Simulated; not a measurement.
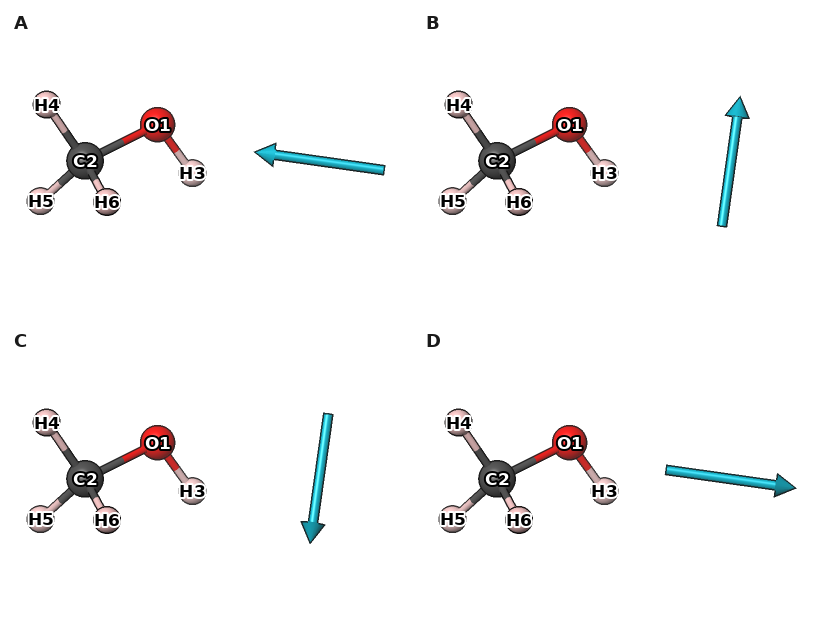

The same molecule four times, each with an arrow. The computed structure is the end point of a PBE0-D4/def2-TZVP optimisation. Properties computed with RKS PBE0-D4/def2-TZVP.

> Which arrow points along the dipole moment, from the negative to the positive end?

C. The dipole moment is 1.67 D; it points from the side of O1, H4 to the side of H5, H6 (the outermost atoms at the two ends).

Timing: the PBE0-D4/def2-TZVP relaxation behind this (6 atoms in its input) needed 2.1 s (wall time) on 4 threads (processor not recorded). The program was a development build.
